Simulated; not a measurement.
# How the lattice of PbSe takes up heat

A single layer of PbSe with a square cell, 2.8 Å from its lowest to its highest nuclei, with a = 4.279 Å in the plane. The phonons behind the curve were computed with LDA by linear response on a 4 × 4 × 1 mesh of wavevectors (a plane-wave cutoff of 420 eV and 8 × 8 × 1 k-points).

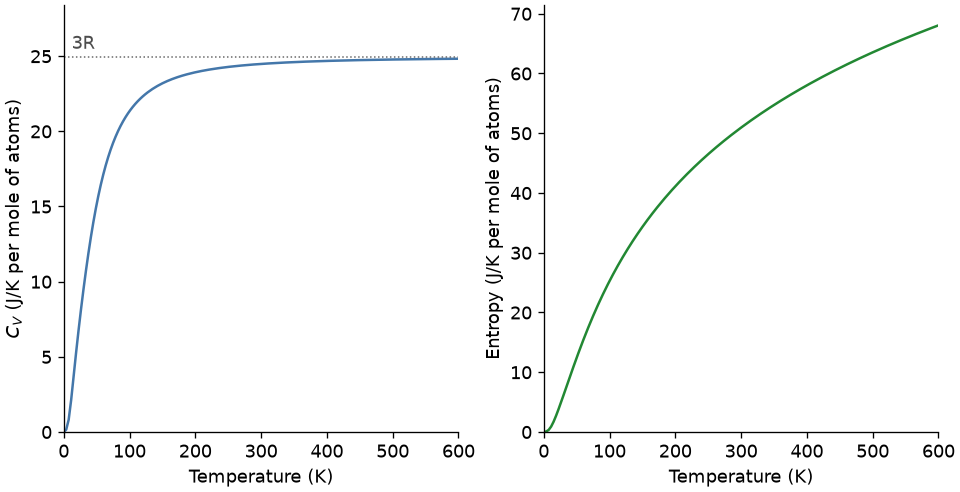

At 300 K the heat capacity is 24.5 J/K per mole of atoms, 98 % of the classical 3R = 24.9. It passes half of the classical value at 40 K. The highest phonon frequency is 172 cm⁻¹, which corresponds to 248 K: far below that temperature the stiffest modes are hardly excited. The vibrational entropy at 300 K is 50.9 J/K per mole of atoms. The calculation is harmonic and at constant volume, so a measured heat capacity at constant pressure lies somewhat higher at high temperature.

Run time: 9.1 min on 8 threads of Arm Neoverse V1, shared host (DFPT phonons, LDA, PbSe, 4 atoms, k-mesh 8×8×1, cutoff 420 eV, q-mesh 4×4×1).
